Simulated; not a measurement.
Single-point calculation, with input and output: Tl

System: Tl (P6₃/mmc, 2 atoms in the cell).
Method: DFT PBE, spin-orbit coupling, plane waves, PAW.

It belongs to a series of runs on one base structure; here: volume × 0.96, atoms carried along. Figures and captions count atoms from 1; the log counts them from 0 in places.

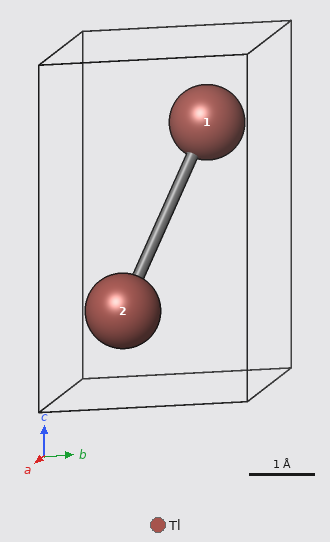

The structure (ball-and-stick view of the cell of the calculation, seen slightly off an axis; atoms are numbered from 1 in the order of the input). An atom can appear more than once, as a periodic image. Near neighbours in the periodic cell (some may lie outside the picture): Tl has 12 Tl at 3.37 to 3.41 Å.

Summary

| quantity | value |
| --- | --- |
| outcome | converged |
| space group (tolerance 0.01 Å) | P6₃/mmc (194) |
| electrons treated | 26 |
| free energy | −22959.8170 eV |
| Fermi energy | 10.932 eV |
| gap on the k-point mesh | none (metallic) |
| net moment of the cell | 0.00 μB |
| integrated absolute moment | 0.00 μB |
| pressure | 4.32 GPa |
| largest force (length of the vector) | under 0.001 eV/Å |
| hardware | 4 threads of Intel Xeon @ 2.70GHz, 189 GiB of memory available, shared host |
| wall time | 3.9 min (CPU time 15 min) |
| peak memory | 1 GiB |

Input file
```yaml
crystal:
  lattice:
    - [3.4132381306, 0.0, 0.0]
    - [-1.7066190653, 2.9559509303, 0.0]
    - [0.0, 0.0, 5.4577677708]
  atoms:
    - { symbol: Tl, position: [0.3333333333, 0.6666666667, 0.75] }
    - { symbol: Tl, position: [0.6666666667, 0.3333333333, 0.25] }
basis:
  ecutwfc: 420
  ecutrho_ratio: 4
kpoints:
  mp_grid: { grid: [6, 6, 4] }
hamiltonian:
  xc: pbe
scf:
  occupations: { method: gaussian, width: 0.05 }
output:
  forces: true
  stress: true
  eigenvalues: true
  populations: true
  topological_invariants: true
magnetization:
  noncollinear: true
  spin_orbit: true
```

Launched with:
```bash
dft run input.yaml --threads 4 --pin off --max-ram 9216MiB --backend cpu --events-out ev --progress --plain --runs-dir out
```

The program's output
```
band count auto-derived: 40 (N_el = 26.0; filled up to band 26; 34 without output.topological_invariants, output.pair_interaction, output.eigenstates.de_dk, output.active_space.bands or, under a hybrid functional, output.transmission)
Engine: dft, x86_64-unknown-linux-gnu
Pseudopotentials: kind: paw_fr
Pseudopotential: Tl, paw_fr, valence charge 13, recommended cutoff 420 eV (normal), Tl.paw#standard-fr
Functional definition: PBE
  parameter kappa = 0.804
  parameter beta = 0.06672455060314922
  exchange = pbe_x(kappa = kappa, mu = beta*pi^2/3)
  correlation = pbe_c(beta = beta)
non-collinear run that drives no moment, with spin-orbit: no starting moment large enough to seed its density (crystal.atoms[].spin), no starting occupations that ask for one, no magnetisation constraint and no magnetic field, so the semilocal B_xc is pinned to zero
Crystal: 2 atoms, lattice volume = 55.065 Å³
Basis set: ecut = 420 eV, 1087 PW (Γ), exchange–correlation on 48×48×80 points (8 copies of the dense FFT grid, shifted against one another)
Bands: 40, of which v1, the nominal top of the filled ones, is band 26 counted from 1 (25 counted from 0)
Symmetry: 24 space group operations + 24 with time reversal
Magnetic group: BNS 194.264 (UNI 1494), of the structure as read, at distance tolerance 3.8e-5 Å
k-points: 21 of 144
Projection manifold: j_resolved (fully-relativistic pseudo-atomic orbitals)
Non-local potential: Tl, projectors of the file, l = 0: 2, l = 1: 4, l = 2: 4, l = 3: 2
PAW form: soft (Blöchl's): semilocal exchange-correlation on the pseudo side does not see the compensation charge
PAW one-centre angular grid: Tl, 590 points (default); XC on 64 Gauss nodes
Initial density: superposition of atomic densities (chi_scale 0.1, normalization cell)
Initial wavefunctions: pseudopotential atomic-orbital guess
Functional: x = pbe(κ = 0.804, μ = 0.2195149727645171), c = pbe(β = 0.06672455060314922)
SCF iter   1: F=—  HF=-22959.870780 eV  |F-HF|=—  |Δ(HF+E_count)|=         —  Δρ=1.27e-2  dr2=1.21e-1  dr2_m=0.00e0 (ungated)  ethr=3.10e-3  |M|=0.00e0 ∫|m|=0.00e0 μB  |m|>n=0.0e0 m-floor=0.0e0 τ_xc=0.0e0  β_m=0.30  ⟨swp⟩=6.7  Hψ=2013  notcnv=0  defer=52
preconditioner: auto → none  [insulator: Δε(μ)=0.082 eV  Ē_g=15.862 eV  σ=0.050 eV  W_gap=0.60  n_scr=10 (ndim 8)  ℏωp=25.5 eV  f_vac=0.000  D(μ)=1.15/eV (n_scr^D=2)  ε∞_Penn≈3.6]
SCF iter   2: F=—  HF=-22959.824712 eV  |F-HF|=—  |Δ(HF+E_count)|=   4.61e-2  Δρ=7.02e-3  dr2=3.08e-2  dr2_m=0.00e0 (ungated)  ethr=4.66e-4  |M|=0.00e0 ∫|m|=0.00e0 μB  |m|>n=0.0e0 m-floor=0.0e0 τ_xc=0.0e0  β_m=0.45  ⟨swp⟩=3.0  Hψ=818  notcnv=0  defer=170
SCF iter   3: F=—  HF=-22959.816771 eV  |F-HF|=—  |Δ(HF+E_count)|=   7.94e-3  Δρ=2.73e-3  dr2=1.87e-3  dr2_m=0.00e0 (ungated)  ethr=1.19e-4  |M|=0.00e0 ∫|m|=0.00e0 μB  |m|>n=0.0e0 m-floor=0.0e0 τ_xc=0.0e0  β_m=0.72  ⟨swp⟩=2.0  Hψ=668  notcnv=0  defer=172
SCF iter   4: F=—  HF=-22959.817126 eV  |F-HF|=—  |Δ(HF+E_count)|=   3.56e-4  Δρ=5.82e-4  dr2=2.51e-4  dr2_m=0.00e0 (ungated)  ethr=7.20e-6  |M|=0.00e0 ∫|m|=0.00e0 μB  |m|>n=0.0e0 m-floor=0.0e0 τ_xc=0.0e0  β_m=0.66  ⟨swp⟩=2.0  Hψ=646  notcnv=0  defer=172
SCF iter   5: F=—  HF=-22959.817022 eV  |F-HF|=—  |Δ(HF+E_count)|=   1.04e-4  Δρ=7.79e-5  dr2=4.23e-6  dr2_m=0.00e0 (ungated)  ethr=9.66e-7  |M|=0.00e0 ∫|m|=0.00e0 μB  |m|>n=0.0e0 m-floor=0.0e0 τ_xc=0.0e0  β_m=0.83  ⟨swp⟩=2.1  Hψ=565  notcnv=0  defer=172
SCF iter   6: F=—  HF=-22959.817015 eV  |F-HF|=—  |Δ(HF+E_count)|=   7.27e-6  Δρ=7.28e-6  dr2=3.96e-8  dr2_m=0.00e0 (ungated)  ethr=3.85e-10  |M|=0.00e0 ∫|m|=0.00e0 μB  |m|>n=0.0e0 m-floor=0.0e0 τ_xc=0.0e0  β_m=0.87  ⟨swp⟩=9.6  Hψ=2198  notcnv=0
SCF iter   7: F=-22959.817015 eV  HF=-22959.817015 eV  |F-HF|=2.18e-11  |Δ(HF+E_count)|=   1.07e-8  Δρ=2.55e-7  dr2=1.82e-11  dr2_m=0.00e0 (ungated)  ethr=1.52e-10  |M|=0.00e0 ∫|m|=0.00e0 μB  |m|>n=0.0e0 m-floor=0.0e0 τ_xc=0.0e0  ⟨swp⟩=1.3  Hψ=1112  notcnv=0
Converged-ψ floor refinement (derivative, response, wavefunction or occupation consumer): ⟨swp⟩=7.4  Hψ=3450  notcnv=0
SCF 1 converged in 7 iterations: F = -22959.817015 eV  dr2 = 1.82e-11
  greatest PAW one-centre occupation: 0.961 electrons in one spin orbital (limit 2), on the Tl atom at site 1 (counted from 0), in its partial waves of l = 2
NSCF: frozen V_eff on 24 k-points
SCF converged after 7 iterations
Magnetization: |M| = 0.0000 μB,  M = (+0.0000, +0.0000, +0.0000) μB
Absolute magnetization: 0.0000 μB (∫|m|)
  site 0: m = (+0.0000, +0.0000, +0.0000) μB, |m| = 0.0000 μB  (R = 1.39 Å)
  site 1: m = (+0.0000, +0.0000, +0.0000) μB, |m| = 0.0000 μB  (R = 1.39 Å)
Free energy (F): -22959.817015 eV
Harris-Foulkes:  -22959.817015 eV  (|F-HF|=2.18e-11)
Internal energy: -22959.815723 eV  (E = F + TS)
E sigma→0 (E₀):  -22959.816369 eV
Entropy (-TS):   -0.001291 eV (-0.646 meV/atom)
Fermi energy:    10.932487 eV
--- Per-component energies (eV) ---
  E_band       = 29.728848
  E_kinetic    = 669.616713
  E_local      = -1700.753400  (includes V_loc(G=0)·N_el)
  E_nonlocal   = 632.751823
  E_hartree    = 629.536957
  E_xc         = -462.056983
  E_vxc        = -285.699185  (∫ρ·V_xc dr)
  E_paw        = -20401.458347  (= ΣΔE_a)
  E_vpaw       = -545.260942  (= ΣTr[D̂ρ^β])
  E_aug_tail   = 0.000067  (compensation charges beyond the density's cutoff)
  E_ewald      = -2327.452554
  E_smearing   = -0.001291  (= −TS)
  E_closure    = 0.000000  (closes the sum)
  Σ components = -22959.817015   (vs F -22959.817015, Δ=0.00e0)
--- Forces (eV/Å), atoms counted from 1 ---
  atom   1  Tl     0.00000000     0.00000000     0.00000000
  atom   2  Tl    -0.00000000    -0.00000000     0.00000000
  max |Σ_I F_I| component: 0.00e0 eV/Å
--- Stress (GPa, compression-positive) ---
        2.975137       0.000000       0.000000
        0.000000       2.975137       0.000000
        0.000000       0.000000       6.995402
  P = ⅓ Tr σ = 4.3152 GPa (43.152 kbar)
--- Band table (eV; the first three rows and the last of 21) ---
  k-point 0: bands = ["-1.8473", "-1.8473", "-1.8461", "-1.8461", "-1.8357", "-1.8357", "-1.7868", "-1.7868", "0.2337", "0.2337", "0.2881", "0.2881", "0.2946", "0.2946", "0.3022", "0.3022", "0.3702", "0.3702", "0.6854", "0.6854", "0.6977", "0.6977", "5.9353", "5.9353", "7.8606", "7.8606", "18.1859", "18.1859", "19.4832", "19.4832", "19.9094", "19.9094", "21.3526", "21.3526", "21.9556", "21.9556", "22.0216", "22.0216", "22.6112", "22.6112"]
  k-point 1: bands = ["-1.8486", "-1.8486", "-1.8384", "-1.8384", "-1.8302", "-1.8302", "-1.7881", "-1.7881", "0.1900", "0.1900", "0.2036", "0.2036", "0.3543", "0.3543", "0.3820", "0.3820", "0.4208", "0.4208", "0.6525", "0.6525", "1.0484", "1.0484", "4.0649", "4.0649", "10.3995", "10.3995", "18.0789", "18.0789", "18.4535", "18.4535", "20.2035", "20.2035", "20.4621", "20.4621", "21.4365", "21.4365", "21.7061", "21.7061", "21.8717", "21.8717"]
  k-point 2: bands = ["-1.8461", "-1.8461", "-1.8461", "-1.8461", "-1.8014", "-1.8014", "-1.8014", "-1.8014", "0.1644", "0.1644", "0.1644", "0.1644", "0.4002", "0.4002", "0.4002", "0.4002", "0.5393", "0.5393", "0.5393", "0.5393", "2.1902", "2.1902", "2.1902", "2.1902", "14.2205", "14.2205", "14.2205", "14.2205", "19.2040", "19.2040", "19.2040", "19.2040", "20.9607", "20.9607", "20.9607", "20.9607", "21.5835", "21.5835", "21.5835", "21.5835"]
  k-point 20: bands = ["-1.8252", "-1.8252", "-1.8239", "-1.8239", "-1.7531", "-1.7531", "-1.7164", "-1.7164", "0.1399", "0.1399", "0.2981", "0.2981", "0.4195", "0.4195", "0.4809", "0.4809", "0.4817", "0.4817", "0.6488", "0.6488", "6.9844", "6.9844", "7.0199", "7.0199", "9.5764", "9.5764", "10.0173", "10.0173", "10.8562", "10.8562", "11.4514", "11.4514", "18.5311", "18.5311", "18.9123", "18.9123", "22.0094", "22.0094", "22.1169", "22.1169"]
--- Löwdin populations: 2 sites ---
  site symbol       q [e]
     0     Tl     12.9805
     1     Tl     12.9805
  spilling = 0.001502 (of n_electrons = 26.000000)
--- Topological invariants of the lowest 26 bands, as many as the electrons (of this functional, at the state reached) ---
  no Z2 indices: the filled and the empty bands touch
  bands 26 and 27 are not found separated in these cells of the mesh, within one of each symmetry-equivalent set of those that the search began with, neighbours on one line: 12
    smallest gap kept 0 eV, known to 1.0e-4 eV, at k = (0.3333, 0.6667, 0.5000) in reciprocal vectors, cells: 12
  smallest direct gap kept (no minimum is searched for): 0 eV, known to 1.0e-4 eV, at k = (0.0000, 0.3333, -0.5000) in reciprocal vectors
  plane       ν
  k1 = 0      –   in a cell that reaches it, or an image of one, bands 26 and 27 touch: smallest gap kept 0 eV, known to 1.0e-4 eV, at k = (0.0000, 0.3333, 0.5000) in reciprocal vectors
  k1 = 1/2    –   in a cell that reaches it, or an image of one, bands 26 and 27 touch: smallest gap kept 0 eV, known to 1.0e-4 eV, at k = (0.0000, 0.6667, 0.5000) in reciprocal vectors
  k2 = 0      –   in a cell that reaches it, or an image of one, bands 26 and 27 touch: smallest gap kept 0 eV, known to 1.0e-4 eV, at k = (0.0000, 0.3333, 0.5000) in reciprocal vectors
  k2 = 1/2    –   in a cell that reaches it, or an image of one, bands 26 and 27 touch: smallest gap kept 0 eV, known to 1.0e-4 eV, at k = (0.0000, 0.6667, 0.5000) in reciprocal vectors
  k3 = 0      0
  k3 = 1/2    –   in a cell that reaches it, or an image of one, bands 26 and 27 touch: smallest gap kept 0 eV, known to 1.0e-4 eV, at k = (0.0000, 0.3333, 0.5000) in reciprocal vectors
```
